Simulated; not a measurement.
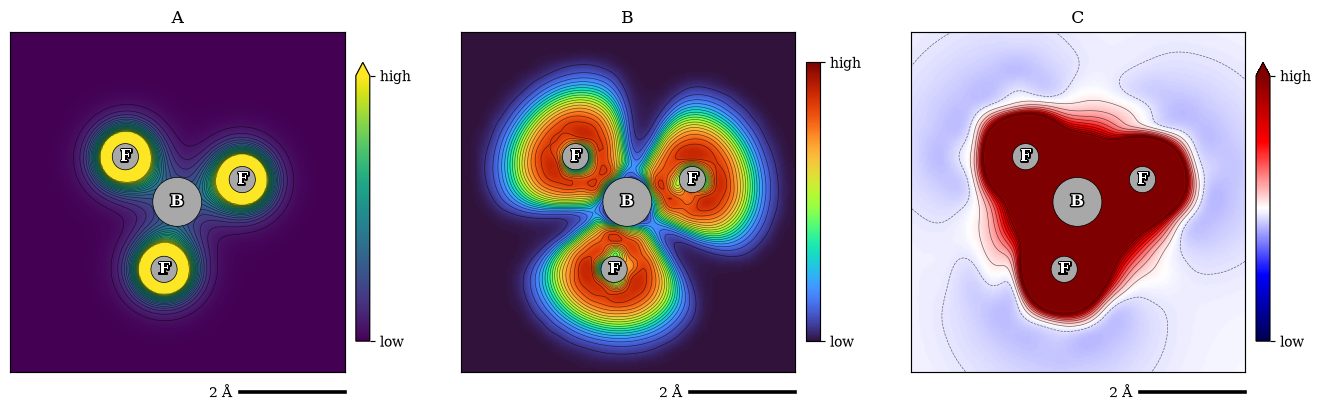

CO···BF₃ (SMILES [C-]#[O+].FB(F)F): 3 fields on the plane of atoms F3, B4 and F6, with unlabelled colour scales. Grey discs cover the atomic cores.

Geometry: PBE0-D4/def2-TZVP.

Method: RKS PBE0-D4/def2-TZVPPD.

Q: The panels show electron density, electron localisation function and electrostatic potential in some order. Assign them.

A: Panel A: electron density. Panel B: electron localisation function. Panel C: electrostatic potential (strongly positive close to the atoms and fading to about zero outside). From the grid: B–F (1.31 Å): the density is about 2.3 e/Å³ at the midpoint; the ELF peaks at about 0.85 between the atoms; a polar covalent bond.

Cost: the PBE0-D4/def2-TZVPPD run behind this (6 atoms in its input) took 1.6 s of wall time on 4 threads of Intel Xeon Platinum 8488C. The host was shared with other jobs. The program was a development build.
